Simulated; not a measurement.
# SnO: single-point calculation

System: SnO (P6₃mc, 4 atoms in the cell).
Method: DFT, PBE, plane waves, PAW, no spin polarisation.

The structure was made by a generator, so it may or may not be a known phase.

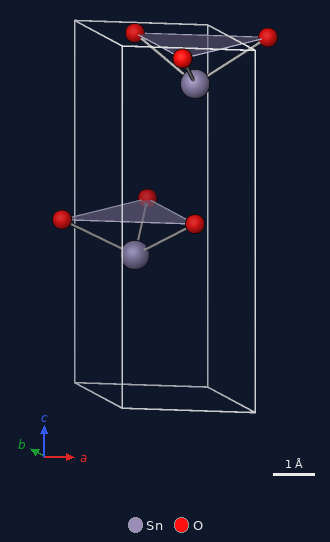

**Figure 1.** The structure as given in the input (polyhedral view of the cell of the calculation, seen slightly off an axis; polyhedra are completed across the faces of the cell).

**Input**
```yaml
crystal:
  lattice:
    - [3.3603838983, 0.0, 0.0]
    - [-1.6801919491, 2.9101778224, 0.0]
    - [0.0, 0.0, 9.2160481631]
  atoms:
    - { symbol: Sn, position: [0.3333333333, 0.6666666667, 0.3801329628] }
    - { symbol: Sn, position: [0.6666666667, 0.3333333333, 0.8801329628] }
    - { symbol: O, position: [0.3333333333, 0.6666666667, 0.9930019672] }
    - { symbol: O, position: [0.6666666667, 0.3333333333, 0.4930019672] }
basis:
  ecutwfc: 420
kpoints:
  mp_grid: { grid: [11, 11, 5] }
hamiltonian:
  xc: pbe
scf:
  occupations: { method: gaussian, width: 0.02 }
output:
  forces: true
  eigenvalues: true
  stress: true
```

Run on 1 thread of Arm Neoverse V1, 24 GiB of memory available, shared host.

Launch command:
```bash
dft run input.yaml --threads 1 --pin off --max-ram 2048MiB --backend cpu --events-out ev --progress --plain --runs-dir out
```

**What the program printed**
```
Engine: dft, aarch64-unknown-linux-gnu
Pseudopotentials: kind: paw
Pseudopotential: Sn, paw, valence charge 14, recommended cutoff 420 eV (normal), Sn.paw
Pseudopotential: O, paw, valence charge 6, recommended cutoff 420 eV (normal), O.paw
Functional definition: PBE
  parameter kappa = 0.804
  parameter beta = 0.06672455060314922
  exchange = pbe_x(kappa = kappa, mu = beta*pi^2/3)
  correlation = pbe_c(beta = beta)
Crystal: 4 atoms, lattice volume = 90.127 Å³
Basis set: ecut = 420 eV, 1783 PW (Γ), exchange–correlation on 48×48×128 points (8 copies of the dense FFT grid, shifted against one another)
Bands: 24, of which v1, the nominal top of the filled ones, is band 20 counted from 1 (19 counted from 0)
Symmetry: 12 space group operations
Space group: P63mc (ITA 186), of the structure as read, at distance tolerance 4.5e-5 Å
k-points: 48 of 605 (time reversal used)
Non-local potential: Sn, projectors of the file, l = 0: 2, l = 1: 2, l = 2: 2, l = 3: 2
Non-local potential: O, projectors of the file, l = 0: 2, l = 1: 2, l = 2: 1
PAW form: soft (Blöchl's): semilocal exchange-correlation on the pseudo side does not see the compensation charge
PAW one-centre angular grid: Sn, 590 points (default); XC on 64 Gauss nodes
PAW one-centre angular grid: O, 110 points (default); XC on 64 Gauss nodes
Initial density: superposition of atomic densities (neutral atoms: chi_scale 0, normalization atom), corrected by the library's trained network
Initial wavefunctions: pseudopotential atomic-orbital guess
Functional: x = pbe(κ = 0.804, μ = 0.2195149727645171), c = pbe(β = 0.06672455060314922)
SCF iter   1: F=—  HF=-13182.156077 eV  |F-HF|=—  |Δ(HF+E_count)|=         —  Δρ=3.29e-3  dr2=7.96e-3  ethr=1.77e-3  ⟨swp⟩=6.1  Hψ=5616  notcnv=0
preconditioner: auto → Resta (q_TF=auto, 2.383 Å⁻¹)  ε∞=3.0  [insulator: Δε(μ)=1.464 eV  Ē_g=17.490 eV  σ=0.020 eV  W_gap=1.00  n_scr=24 (ndim 8)  ℏωp=24.7 eV  f_vac=0.156  D(μ)=0.00/eV (n_scr^D=0)  ε∞_Penn≈3.0]
SCF iter   2: F=—  HF=-13182.156001 eV  |F-HF|=—  |Δ(HF+E_count)|=   7.64e-5  Δρ=1.94e-3  dr2=2.08e-3  ethr=1.99e-5  ⟨swp⟩=2.7  Hψ=2680  notcnv=0
SCF iter   3: F=—  HF=-13182.157125 eV  |F-HF|=—  |Δ(HF+E_count)|=   1.12e-3  Δρ=1.00e-3  dr2=9.16e-4  ethr=5.19e-6  ⟨swp⟩=2.0  Hψ=1800  notcnv=0
SCF iter   4: F=—  HF=-13182.157038 eV  |F-HF|=—  |Δ(HF+E_count)|=   8.64e-5  Δρ=3.22e-4  dr2=1.01e-4  ethr=2.29e-6  ⟨swp⟩=2.0  Hψ=1557  notcnv=0
SCF iter   5: F=—  HF=-13182.157059 eV  |F-HF|=—  |Δ(HF+E_count)|=   2.09e-5  Δρ=8.46e-5  dr2=7.27e-6  ethr=2.53e-7  ⟨swp⟩=2.0  Hψ=1527  notcnv=0
SCF iter   6: F=—  HF=-13182.157125 eV  |F-HF|=—  |Δ(HF+E_count)|=   6.63e-5  Δρ=1.60e-5  dr2=3.43e-7  ethr=1.82e-8  ⟨swp⟩=2.0  Hψ=1570  notcnv=0
SCF iter   7: F=-13182.157126 eV  HF=-13182.157126 eV  |F-HF|=5.92e-8  |Δ(HF+E_count)|=   6.74e-7  Δρ=4.79e-6  dr2=2.30e-8  ethr=2.50e-10  ⟨swp⟩=6.1  Hψ=5381  notcnv=0
SCF 1 converged in 7 iterations: F = -13182.157126 eV  dr2 = 2.30e-8
  greatest PAW one-centre occupation: 0.992 electrons in one spin orbital (limit 2), on the Sn atom at site 1 (counted from 0), in its partial waves of l = 2
```

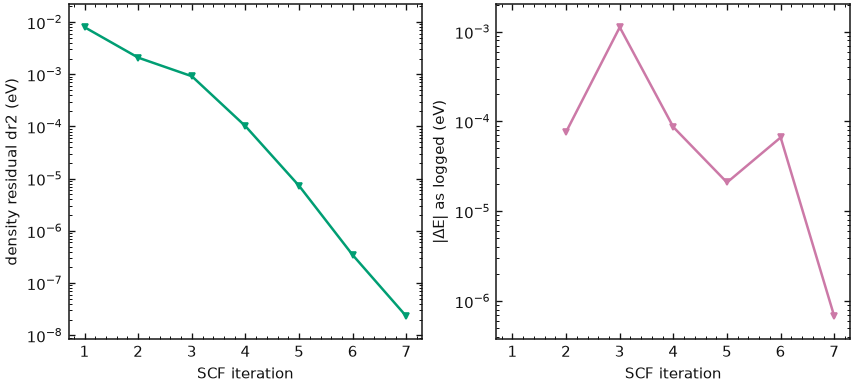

**Figure 2.** Convergence of the self-consistent field: density residual dr2 and size of the energy change against the SCF iteration. The residual falls at every step.

```
SCF converged after 7 iterations
Free energy (F): -13182.157126 eV
Harris-Foulkes:  -13182.157126 eV  (|F-HF|=5.92e-8)
Internal energy: -13182.157126 eV  (E = F + TS)
E sigma→0 (E₀):  -13182.157126 eV
Fermi energy:    6.419520 eV
--- Per-component energies (eV) ---
  E_band       = -312.266913
  E_kinetic    = 719.203679
  E_local      = -3385.466186  (includes V_loc(G=0)·N_el)
  E_nonlocal   = 31.528865
  E_hartree    = 1739.845668
  E_xc         = -911.932323
  E_vxc        = -378.886551  (∫ρ·V_xc dr)
  E_paw        = -8586.428681  (= ΣΔE_a)
  E_vpaw       = -778.341708  (= ΣTr[D̂ρ^β])
  E_aug_tail   = 0.004711  (compensation charges beyond the density's cutoff)
  E_ewald      = -2788.912859
  E_smearing   = -0.000000  (= −TS)
  E_closure    = -0.000000  (closes the sum)
  Σ components = -13182.157126   (vs F -13182.157126, Δ=0.00e0)
--- Forces (eV/Å), atoms counted from 1 ---
  atom   1  Sn    -0.00000000    -0.00000000     0.00169164
  atom   2  Sn     0.00000000     0.00000000     0.00169164
  atom   3  O      0.00000000     0.00000000    -0.00172147
  atom   4  O     -0.00000000    -0.00000000    -0.00172147
  max |Σ_I F_I| component: 5.97e-5 eV/Å
--- Stress (GPa, compression-positive) ---
       -0.001808      -0.000000       0.000000
       -0.000000      -0.001808      -0.000000
        0.000000      -0.000000       0.006907
  P = ⅓ Tr σ = 0.0011 GPa (0.011 kbar)
--- Band table (eV; the first three rows and the last of 48) ---
  k-point 0: bands = ["-15.1041", "-15.1041", "-15.1040", "-15.1040", "-15.0822", "-15.0797", "-14.9427", "-14.9427", "-14.9422", "-14.9422", "-12.4066", "-12.3728", "-1.1940", "-0.7523", "3.2735", "3.2735", "3.2900", "3.2900", "3.7721", "4.8480", "7.1438", "8.4256", "13.3455", "13.9773"]
  k-point 1: bands = ["-15.1040", "-15.1040", "-15.1040", "-15.1040", "-15.0819", "-15.0799", "-14.9427", "-14.9427", "-14.9423", "-14.9423", "-12.4034", "-12.3760", "-1.1559", "-0.7993", "3.2750", "3.2750", "3.2883", "3.2883", "3.8630", "4.7222", "7.2802", "8.3012", "13.5741", "13.9853"]
  k-point 2: bands = ["-15.1040", "-15.1040", "-15.1040", "-15.1040", "-15.0813", "-15.0805", "-14.9425", "-14.9425", "-14.9424", "-14.9424", "-12.3950", "-12.3845", "-1.0525", "-0.9168", "3.2793", "3.2793", "3.2843", "3.2843", "4.1067", "4.4287", "7.6074", "7.9886", "14.0068", "14.0068"]
  k-point 47: bands = ["-15.3809", "-15.3808", "-15.0161", "-15.0160", "-15.0093", "-15.0090", "-14.9784", "-14.9783", "-14.9176", "-14.9174", "-11.2332", "-11.2324", "-0.8228", "-0.8199", "1.0854", "1.1173", "2.6423", "2.6763", "5.5545", "5.6059", "8.0721", "8.1836", "9.8206", "9.8546"]
```

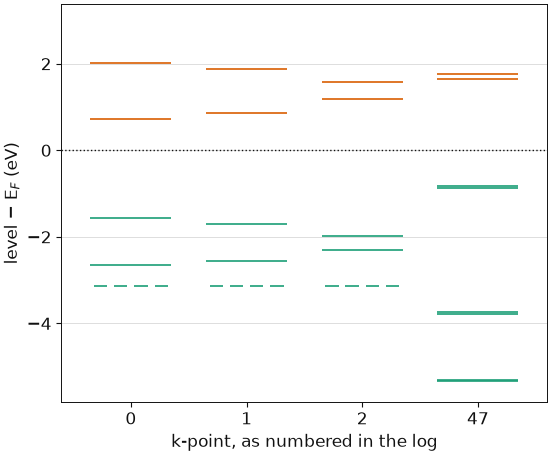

**Figure 3.** Kohn–Sham levels near the Fermi level (dotted) at the few k-points that the log prints; levels within 0.02 eV of each other stand side by side. Among these points the highest filled and lowest empty levels are 1.54 eV apart; the gap on the full mesh, 1.45 eV, has an edge at a point that isn't printed.

**Key numbers**

- outcome: converged
- space group (tolerance 0.01 Å): P6₃mc (186)
- electrons treated: 40
- free energy: −13182.1571 eV
- Fermi energy: 6.420 eV
- gap on the k-point mesh: 1.45 eV
- pressure: 0.00 GPa
- largest force (length of the vector): 0.002 eV/Å
- wall time: 8.7 s
- peak memory: 0.34 GiB

Settings chosen away from the usual ones: kpoints.mp_grid.grid set to [11, 11, 5] (from [9, 9, 4]).
